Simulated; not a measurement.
# SnGeN2: one candidate of a structure search

The task: take a trial cell of SnGeN2 to zero force and stress.

Computed with an electronic-structure code (DFT PBE, scalar-relativistic, plane waves, PAW, unless a step's input says otherwise).

## 1. Starting point

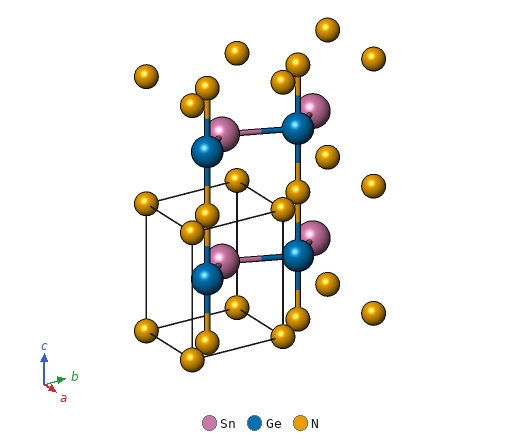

Start, viewed slightly off an axis; tin pink, germanium blue, nitrogen amber. 1×2×2 cells are drawn. Atoms on the faces are drawn again on the opposite ones.

Coordinates:

```
CELL_PARAMETERS angstrom
4.52806 0.00000 0.00000
-2.26403 3.92142 0.00000
0.00000 0.00000 4.24764
ATOMIC_POSITIONS crystal
Sn 0.33333 0.66667 0.50000
Ge 0.66667 0.33333 0.50000
N 0.00000 0.00000 0.00000
N 0.66667 0.33333 0.00000
```

The cell is invented: random cell by space group and Wyckoff sites (P-6m2, No. 187). Its size is a rough estimate.

## 2. Probe: one point on a coarse mesh

Input file input.yaml:

```yaml
crystal:
  lattice:
    - [4.52806413, 0.0, 0.0]
    - [-2.26403207, 3.92141857, 0.0]
    - [0.0, 0.0, 4.24763507]
  atoms:
    - { symbol: Sn, position: [0.33333333, 0.66666667, 0.5] }
    - { symbol: Ge, position: [0.66666667, 0.33333333, 0.5] }
    - { symbol: "N", position: [0.0, 0.0, 0.0] }
    - { symbol: "N", position: [0.66666667, 0.33333333, 0.0] }
basis:
  ecutwfc: 420
kpoints:
  mp_grid: { grid: [6, 6, 4] }
hamiltonian:
  xc: pbe
scf:
  occupations: { method: gaussian, width: 0.1 }
  lower_state_search: "off"
output:
  forces: true
  stress: true
  eigenvalues: true
```

Started as:

```console
$ dft run input.yaml --threads 1 --pin off --max-ram 2560MiB --backend cpu --events-out ev --progress --plain --runs-dir out
```

What it wrote, cut to the lines that bear on the results:

```text
Warning: RAYON_NUM_THREADS=1 ignored (pool sized by the plan → 1); use --threads N
[...]
Pseudopotentials: kind: paw
Pseudopotential: Sn, paw, valence charge 14, recommended cutoff 420 eV (normal), Sn.paw
Pseudopotential: Ge, paw, valence charge 14, recommended cutoff 420 eV (normal), Ge.paw
Pseudopotential: N, paw, valence charge 5, recommended cutoff 420 eV (normal), N.paw
Functional definition: PBE
[...]
Crystal: 4 atoms, lattice volume = 75.423 Å³
Basis set: ecut = 420 eV, 1485 PW (Γ), exchange–correlation on 64×64×60 points (8 copies of the dense FFT grid, shifted against one another)
Bands: 23, of which v1, the nominal top of the filled ones, is band 19 counted from 1 (18 counted from 0)
Symmetry: 12 space group operations
[...]
SCF converged after 8 iterations
Free energy (F): -11078.550017 eV
[...]
E sigma→0 (E₀):  -11078.543566 eV
Entropy (-TS):   -0.012902 eV (-3.226 meV/atom)
Fermi energy:    6.658727 eV
[...]
--- Forces (eV/Å), atoms counted from 1 ---
  atom   1  Sn    -0.00000000     0.00000000     0.00000000
  atom   2  Ge    -0.00000000     0.00000000     0.00000000
  atom   3  N     -0.00000000    -0.00000000     0.00000000
  atom   4  N     -0.00000000    -0.00000000     0.00000000
[...]
--- Stress (GPa, compression-positive) ---
       -3.450393       0.000000       0.000000
        0.000000      -3.450393       0.000000
        0.000000       0.000000     -14.281953
  P = ⅓ Tr σ = -7.0609 GPa (-70.609 kbar)
--- Band table (eV; the first three rows and the last of 21) ---
[... band rows left out ...]
[...]
```

It took 3.9 s on 1 thread of Intel Xeon at 2.70GHz, shared host; peak memory 0.39 GiB.

Read-out: pressure -7.1 GPa, largest force 0.00 eV/Å, gap on this mesh none (metal). A guess like this is first relaxed loosely on the coarse mesh.

[end of part 1 of 3]
